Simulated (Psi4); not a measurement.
**SnH$_{2}$F: property calculation**

SnH$_{2}$F, multiplicity 2, SMILES [F][SnH2], computed with CASSCF/def2-SVP, ROHF, core potentials def2 (Psi4 1.11).

The geometry comes from this level: PBE0-D4/def2-TZVP.

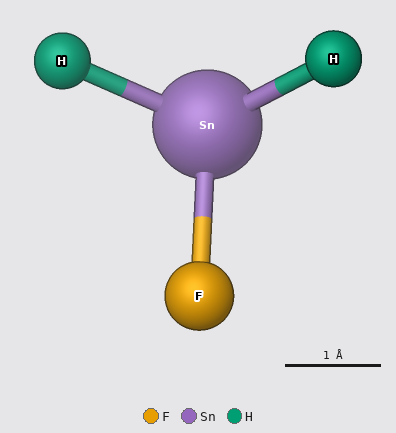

**Figure 1.** The input geometry (ball-and-stick view, seen at a tilt). Sticks mark near contacts. Bond lengths as drawn: F–Sn 1.93 Å and H–Sn 1.73 Å.

## The input (job.py)
```python
import psi4

psi4.set_memory(1600000000)
psi4.set_num_threads(1)
psi4.set_output_file('run.log', False)

molecule = psi4.geometry("""
0 2
F     -1.552600    -0.190000     0.640700
Sn     0.028300    -0.242200    -0.468300
H      1.184100    -1.054400     0.524100
H      0.395700     1.426200    -0.716700
symmetry c1
""")

psi4.set_options({
    'basis': 'def2-SVP',
    'reference': 'rohf',
    'puream': True,
    'scf_type': 'df',
    'restricted_docc': [14],
    'active': [5],
    'mcscf_type': 'df',
    'mcscf_maxiter': 80,
    'mcscf_r_convergence': 0.0001,
    'mcscf_e_convergence': 1e-06,
    'nat_orbs': True,
    'maxiter': 100,
})

result, w = psi4.energy("casscf", molecule=molecule, return_wfn=True)
psi4.oeprop(w, "DIPOLE", "QUADRUPOLE", "MULLIKEN_CHARGES", "LOWDIN_CHARGES")
print(f'casscf energy: {result:.10f} Eh')
```

Command:
```bash
python job.py
```

## Output
```
h
    h
    h

    -----------------------------------------------------------------------

    Memory:     1.5 GiB
    Threads:    1
                ecpint, einsums, f̶o̶r̶t̶e̶, gauxc, gcp, g̶d̶m̶a̶, geometric, g̶p̶u̶_̶d̶f̶c̶c̶,
                i̶n̶t̶e̶g̶r̶a̶t̶o̶r̶x̶x̶, i̶p̶i̶, libefp, m̶d̶i̶, m̶p̶2̶d̶, m̶r̶c̶c̶, ooo,
                o̶p̶e̶n̶f̶e̶r̶m̶i̶o̶n̶p̶s̶i̶4̶, pcmsolver, p̶s̶i̶4̶f̶o̶c̶k̶c̶i̶, p̶s̶i̶x̶a̶s̶,
                p̶y̶e̶i̶n̶s̶u̶m̶s̶, r̶e̶s̶p̶, s̶i̶m̶i̶n̶t̶, s̶n̶s̶m̶p̶2̶,
                v̶2̶r̶d̶m̶_̶c̶a̶s̶s̶c̶f̶

   => Loading Basis Set <=

    Name: DEF2-SVP
    Role: ORBITAL
    Keyword: BASIS

    !!!  WARNING: ECP capability is in beta. Please check occupations closely.  !!!

         ---------------------------------------------------------
                                   SCF
                             ROHF Reference
                        1 Threads,   1525 MiB Core
         ---------------------------------------------------------

  ==> Geometry <==

    Molecular point group: c1
    Full point group: C1

    Geometry (in Angstrom), charge = 0, multiplicity = 2:

       Center              X                  Y                   Z               Mass
    ------------   -----------------  -----------------  -----------------  -----------------
         F           -1.378656075055     0.039038875050     0.954162994478    18.998403162730
         SN           0.202243924945    -0.013161124950    -0.154837005522   119.902201630000
         H            1.358043924945    -0.825361124950     0.837562994478     1.007825032230
         H            0.569643924945     1.655238875050    -0.403237005522     1.007825032230

  Running in c1 symmetry.

  Rotational constants: A =      2.98623  B =      0.26527  C =      0.25432 [cm^-1]
  Rotational constants: A =  89524.90084  B =   7952.45730  C =   7624.38983 [MHz]
  Nuclear repulsion =   71.224961374238049

  Charge       = 0
  Multiplicity = 2
  Electrons    = 33
  Nalpha       = 17
  Nbeta        = 16

  ==> Algorithm <==

  SCF Algorithm Type is DF.
  DIIS enabled.
  MOM disabled.
  Fractional occupation disabled.
  Guess Type is SAD.
  Energy threshold   = 1.00e-08
  Density threshold  = 1.00e-08
  Integral threshold = 1.00e-12

  ==> Primary Basis <==

  Basis Set: DEF2-SVP
    Blend: DEF2-SVP
    Number of shells: 22
    Number of basis functions: 50
    Number of Cartesian functions: 53
    Spherical Harmonics?: true
    Max angular momentum: 2

  Core potential: DEF2-SVP
    Number of shells: 4
    Number of ECP primitives: 18
    Number of ECP core electrons: 28
    Max angular momentum: 3

   => Loading Basis Set <=

    Name: (DEF2-SVP AUX)
    Role: JKFIT
    Keyword: DF_BASIS_SCF

  ==> Integral Setup <==

  DFHelper Memory: AOs need 0.008 GiB; user supplied 1.118 GiB.
  SCF_SUBTYPE=INCORE selected. In-core MEM_DF algorithm will be used.
  Using in-core AOs.

  ==> MemDFJK: Density-Fitted J/K Matrices <==

    J tasked:                   Yes
    K tasked:                   Yes
    wK tasked:                   No
    Memory [MiB]:              1144
    Algorithm:                 Core
    Schwarz Cutoff:           1E-12
    Mask sparsity (%):       0.0000
    Fitting Condition:        1E-10

   => Auxiliary Basis Set <=

  Basis Set: (DEF2-SVP AUX)
    Blend: DEF2-UNIVERSAL-JKFIT
    Number of shells: 83
    Number of basis functions: 331
    Number of Cartesian functions: 442
    Spherical Harmonics?: true
    Max angular momentum: 5

  Minimum eigenvalue in the overlap matrix is 3.4214728766E-02.
  Reciprocal condition number of the overlap matrix is 9.4597239551E-03.
    Using symmetric orthogonalization.

  ==> Pre-Iterations <==

  SCF Guess: Superposition of Atomic Densities via on-the-fly atomic UHF (no occupation information).

   -------------------------
    Irrep   Nso     Nmo
   -------------------------
     A         50      50
   -------------------------
    Total      50      50
   -------------------------

  ==> Iterations <==

                           Total Energy        Delta E     RMS |[F,P]|

   @DF-ROHF iter SAD:  -311.69431428619663   -3.11694e+02   0.00000e+00
   @DF-ROHF iter   1:  -313.78468089221599   -2.09037e+00   5.78192e-03 DIIS
   @DF-ROHF iter   2:  -313.81849779101844   -3.38169e-02   4.22376e-03 DIIS
   @DF-ROHF iter   3:  -313.84610399469699   -2.76062e-02   2.89149e-04 DIIS
   @DF-ROHF iter   4:  -313.84645431693554   -3.50322e-04   9.91745e-05 DIIS
   @DF-ROHF iter   5:  -313.84650690049887   -5.25836e-05   2.33156e-05 DIIS
   @DF-ROHF iter   6:  -313.84651068147264   -3.78097e-06   6.41168e-06 DIIS
   @DF-ROHF iter   7:  -313.84651097245433   -2.90982e-07   1.57620e-06 DIIS
   @DF-ROHF iter   8:  -313.84651098839760   -1.59433e-08   2.63651e-07 DIIS
   @DF-ROHF iter   9:  -313.84651098880420   -4.06601e-10   6.08506e-08 DIIS
   @DF-ROHF iter  10:  -313.84651098883324   -2.90470e-11   1.78447e-08 DIIS
   @DF-ROHF iter  11:  -313.84651098883597   -2.72848e-12   3.86408e-09 DIIS
  Energy and wave function converged.

  ==> Post-Iterations <==

    Orbital Energies [Eh]
    ---------------------

    Doubly Occupied:

       1A    -26.210509     2A     -5.895517     3A     -4.085876
       4A     -4.084863     5A     -4.082877     6A     -1.480749
       7A     -1.352211     8A     -1.351197     9A     -1.347333
      10A     -1.346908    11A     -1.335945    12A     -0.676058
      13A     -0.586158    14A     -0.582313    15A     -0.544337
      16A     -0.457921

    Singly Occupied:

      17A     -0.169000

    Virtual:

      18A      0.091619    19A      0.153259    20A      0.157866
      21A      0.270163    22A      0.334808    23A      0.348221
      24A      0.425894    25A      0.500840    26A      0.507875
      27A      0.542296    28A      0.585163    29A      0.653098
      30A      0.876818    31A      0.950171    32A      1.552654
      33A      1.572220    34A      1.588440    35A      1.675712
      36A      1.742968    37A      1.835763    38A      1.845811
      39A      2.031122    40A      2.065639    41A      2.192764
      42A      3.527170    43A      3.529618    44A      3.541963
      45A      3.547829    46A      3.636136    47A     15.016323
      48A     15.375341    49A     15.581798    50A     52.317482

    Final Occupation by Irrep:
              A
    DOCC [    16 ]
    SOCC [     1 ]
    NA   [    17 ]
    NB   [    16 ]

  @DF-ROHF Final Energy:  -313.84651098883597

   => Energetics <=

    Nuclear Repulsion Energy =             71.2249613742380490
    One-Electron Energy =                -658.9493157893494981
    Two-Electron Energy =                 273.8778434262754899
    Total Energy =                       -313.8465109888359166

Computation Completed

Properties will be evaluated at   0.000000,   0.000000,   0.000000 [a0]

Properties computed using the SCF density matrix

 Multipole Moments:

 ------------------------------------------------------------------------------------
     Multipole            Electronic (a.u.)      Nuclear  (a.u.)        Total (a.u.)
 ------------------------------------------------------------------------------------

 L = 1.  Multiply by 2.5417464519 to convert [e a0] to [Debye]
 Dipole X            :         12.3200607          -11.3966557            0.9234050
 Dipole Y            :         -1.8277504            1.6850364           -0.1427140
 Dipole Z            :        -11.4838039           10.6115281           -0.8722758
 Magnitude           :                                                    1.2782446

 ------------------------------------------------------------------------------------

	total time  =          0 seconds =       0.00 minutes
  Constructing Basis Sets for MCSCF...

   => Loading Basis Set <=

    Name: (DEF2-SVP AUX)
    Role: JKFIT
    Keyword: DF_BASIS_SCF

         ---------------------------------------------------------
                Multi-Configurational Self-Consistent Field
                            (a 'D E T C I' module)

         ---------------------------------------------------------

Warning: iopen=0,opentype!=closed. Making iopen=1

   ==> Parameters <==

    EX LEVEL       =        5      H0 BLOCKSIZE  =     1000
    VAL EX LEVEL   =        0      H0 GUESS SIZE =     1000
    H0COUPLINGSIZE =        0      H0 COUPLING   =       NO
    MAXITER        =       12      NUM PRINT     =       20
    NUM ROOTS      =        1      ICORE         =        1
    PRINT LVL      =        1      FCI           =      YES
    R CONV         = 1.00e-07      MIXED         =      YES
    E CONV         = 1.00e-06      MIXED4        =      YES
    R4S            =       NO      REPL OTF      =       NO
    DIAG METHOD    =      SEM      FOLLOW ROOT   =        0
    PRECONDITIONER = DAVIDSON      UPDATE        = DAVIDSON
    S              =   0.5000      Ms0           =       NO
    GUESS VECTOR   =  H0BLOCK      OPENTYPE      = HIGHSPIN
    COLLAPSE SIZE  =        1      HD AVG        = EVANGELISTI
    MAX NUM VECS   =       13      REF SYM       =     AUTO
    IOPEN        =      YES

    EX ALLOW       =  1  1  1  1  1
    STATE AVERAGE  =  0(1.00)

   ==> CI Orbital and Space information <==

   ------------------------------------
               Space    Total     A
   ------------------------------------
                 Nso       50    50
                 Nmo       50    50
               Ndocc       16    16
               Nsocc        1     1
   ------------------------------------
               MCSCF Spaces
   ------------------------------------
         Frozen DOCC        0     0
     Restricted DOCC       14    14
              Active        5     5
     Restricted UOCC       31    31
         Frozen UOCC        0     0
   ------------------------------------

   ==> Setting up CI strings <==

    There are 10 alpha and 10 beta strings
    The CI space requires 100 (1.00E+02) determinants and 1 blocks

   ==> Setting up DF-MCSCF integrals <==

  DFHelper Memory: AOs need 0.008 GiB; user supplied 1.192 GiB.
  SCF_SUBTYPE=INCORE selected. In-core MEM_DF algorithm will be used.
  Using in-core AOs.

  ==> MemDFJK: Density-Fitted J/K Matrices <==

    J tasked:                   Yes
    K tasked:                   Yes
    wK tasked:                   No
    Memory [MiB]:              1220
    Algorithm:                 Core
    Schwarz Cutoff:           1E-12
    Mask sparsity (%):       0.0000
    Fitting Condition:        1E-10

   => Auxiliary Basis Set <=

  Basis Set: (DEF2-SVP AUX)
    Blend: DEF2-UNIVERSAL-JKFIT
    Number of shells: 83
    Number of basis functions: 331
    Number of Cartesian functions: 442
    Spherical Harmonics?: true
    Max angular momentum: 5

  DFHelper Memory: AOs need 0.008 GiB; user supplied 1.192 GiB.
  SCF_SUBTYPE=INCORE selected. In-core MEM_DF algorithm will be used.
  Using in-core AOs.

   ==> Starting DF-MCSCF iterations <==

           Iter         Total Energy       Delta E   Orb RMS    CI RMS  NCI NORB
   @DF-MCSCF  1:   -313.849053475855   -2.5425e-03  5.06e-04  1.18e-13    1    1  Initial CI
      Warning! Maxstep = 0.53, scaling to 0.50
   @DF-MCSCF  2:   -313.856656389149   -7.6029e-03  1.27e-03  1.40e-07    7    1  TS
   @DF-MCSCF  3:   -313.860071093416   -3.4147e-03  1.16e-03  3.88e-07    7    1  TS
   @DF-MCSCF  4:   -313.869411957080   -9.3409e-03  1.70e-03  6.47e-07    8    1  TS, DIIS
   @DF-MCSCF  5:   -313.876440761451   -7.0288e-03  1.00e-03  1.03e-06    8    1  TS, DIIS
   @DF-MCSCF  6:   -313.877577094603   -1.1363e-03  6.12e-04  9.08e-07    7    1  TS, DIIS
   @DF-MCSCF  7:   -313.878243285536   -6.6619e-04  3.46e-04  6.11e-07    7    1  TS, DIIS
   @DF-MCSCF  8:   -313.878439318901   -1.9603e-04  2.30e-04  2.60e-07    7    1  TS, DIIS
   @DF-MCSCF  9:   -313.878504356799   -6.5038e-05  1.49e-04  1.86e-07    7    1  TS, DIIS
   @DF-MCSCF 10:   -313.878544466213   -4.0109e-05  8.25e-05  5.22e-08    8    1  TS, DIIS
   @DF-MCSCF 11:   -313.878556803157   -1.2337e-05  3.68e-05  3.04e-08    8    1  TS, DIIS
   @DF-MCSCF 12:   -313.878558242426   -1.4393e-06  1.14e-05  3.17e-08    7    1  TS, DIIS
   @DF-MCSCF 13:   -313.878558316629   -7.4203e-08  4.25e-06  5.97e-09    7    1  TS, DIIS

          @DF-MCSCF has converged!

   @DF-MCSCF Final Energy: -313.878558316628698

   Computing CI Natural Orbitals

   ==> Starting CI iterations <==

    H0 Block Eigenvalue = -313.87855832

    Simultaneous Expansion Method (Block Davidson Method)
    Using 1 initial trial vectors

     Iter   Root       Total Energy       Delta E      C RMS

   @CI  0:     0   -313.878558316629   -5.4887E+00   3.7419E-13
    Warning: Norm of correction (root 0) is < 1.0E-13
   @CI  1:     0   -313.878558316629   0.0000E+00   1.0477E-13 c

   ==> Energetics <==

    SCF energy =         -313.846510988835917
    Total MCSCF energy = -313.878558316628698

   ==> MCSCF root 0 information <==

    MCSCF Root 0 energy =  -313.878558316628698

   Active Space Natural occupation numbers:

         A   1.980158         A   1.964538         A   1.002618
         A   0.031497         A   0.021188

   The 20 most important determinants:

    *   1    0.985064  (    0,    0)  15AX 16AX 17AA
    *   2    0.072456  (    2,    3)  15AX 17AA 18AX
    *   3    0.054658  (    5,    6)  15AX 17AA 19AX
    *   4    0.053664  (    2,    1)  15AX 17AX 18AA
    *   5    0.050124  (    3,    4)  16AX 17AA 18AX
    *   6   -0.045442  (    3,    6)  15AB 16AA 17AA 18AA 19AB
    *   7   -0.043952  (    6,    3)  15AB 16AA 17AA 18AB 19AA
    *   8   -0.043711  (    5,    4)  15AA 16AB 17AA 18AB 19AA
    *   9   -0.042525  (    2,    7)  15AA 16AB 17AA 18AA 19AB
    *  10   -0.040018  (    5,    2)  15AA 16AB 17AX 19AA
    *  11    0.036923  (    4,    3)  15AX 16AA 18AB 19AA
    *  12    0.030730  (    6,    7)  16AX 17AA 19AX
    *  13   -0.029789  (    6,    1)  15AB 16AA 17AX 19AA
    *  14    0.028266  (    1,    6)  15AX 16AA 18AA 19AB
    *  15   -0.027838  (    1,    4)  15AA 16AX 18AX
    *  16   -0.023503  (    1,    2)  15AA 16AX 17AB 18AA
    *  17    0.016484  (    3,    2)  16AX 17AX 18AA
    *  18    0.012098  (    4,    1)  15AX 16AA 17AB 19AA
    *  19   -0.011815  (    0,    4)  15AA 16AX 17AA 18AB
    *  20   -0.011688  (    3,    0)  15AB 16AX 17AA 18AA

Properties will be evaluated at   0.000000,   0.000000,   0.000000 [a0]

Properties computed using the CASSCF density matrix

 Multipole Moments:

 ------------------------------------------------------------------------------------
     Multipole            Electronic (a.u.)      Nuclear  (a.u.)        Total (a.u.)
 ------------------------------------------------------------------------------------

 L = 1.  Multiply by 2.5417464519 to convert [e a0] to [Debye]
 Dipole X            :         12.3711032          -11.3966557            0.9744475
 Dipole Y            :         -1.7921869            1.6850364           -0.1071505
 Dipole Z            :        -11.4451099           10.6115281           -0.8335819
 Magnitude           :                                                    1.2868131

 ------------------------------------------------------------------------------------

Properties will be evaluated at   0.000000,   0.000000,   0.000000 [a0]
OEProp: No title given, name of density matrix used for the following properties is 'T'

 Multipole Moments:

 ------------------------------------------------------------------------------------
     Multipole            Electronic (a.u.)      Nuclear  (a.u.)        Total (a.u.)
 ------------------------------------------------------------------------------------

 L = 1.  Multiply by 2.5417464519 to convert [e a0] to [Debye]
 Dipole X            :         12.3711032          -11.3966557            0.9744475
 Dipole Y            :         -1.7921869            1.6850364           -0.1071505
 Dipole Z            :        -11.4451099           10.6115281           -0.8335819
 Magnitude           :                                                    1.2868131

 L = 2.  Multiply by 1.3450342976 to convert [e a0^2] to [Debye ang]
 Quadrupole XX       :        -97.3979567           72.0457615          -25.3521952
 Quadrupole XY       :          2.7579519           -2.5744849            0.1834670
 Quadrupole XZ       :         43.3458719          -41.4970025            1.8488694
 Quadrupole YY       :        -35.1454911           12.2793341          -22.8661570
 Quadrupole YZ       :          3.6857677           -3.4948876            0.1908801
 Quadrupole ZZ       :        -58.0434018           34.2300634          -23.8133384
 Traceless XX        :        -33.8690068           32.5273752           -1.3416317
 Traceless YY        :         28.3834588          -27.2390522            1.1444066
 Traceless ZZ        :          5.4855481           -5.2883229            0.1972251

 ------------------------------------------------------------------------------------
  Mulliken Charges: (a.u.)
   Center  Symbol    Alpha    Beta     Spin     Total
       1     F     4.81196  4.79114  0.02082 -0.60309
       2    SN    10.99111 10.16232  0.82879  0.84658
       3     H     0.59847  0.52327  0.07519 -0.12174
       4     H     0.59847  0.52327  0.07519 -0.12174

   Total alpha = 17.00000, Total beta = 16.00000, Total charge =  0.00000

  Lowdin Charges: (a.u.)
   Center  Symbol    Alpha    Beta     Spin     Total
       1     F     4.73361  4.70744  0.02617 -0.44105
       2    SN    11.09897 10.24002  0.85895  0.66101
       3     H     0.58371  0.52627  0.05744 -0.10998
       4     H     0.58371  0.52627  0.05744 -0.10998

  Total alpha = 17.00000, Total beta = 16.00000, Total charge =  0.00000
```

## Standard output
```
casscf energy: -313.8785583166 Eh
```

## Key numbers

- outcome: converged
- total energy: −313.878558 hartree
- SCF energy: −313.846511 hartree
- CASSCF energy: −313.878558 hartree
- correlation energy: −0.032047 hartree
- basis functions: 50
- hardware: 1 thread of AMD EPYC (Zen 3), 24 GiB of memory available, shared host
- wall time: 2.2 s
- peak memory: 0.18 GiB

## Remarks

Further notes kept with the run: active space taken by orbital order; may be a local solution.
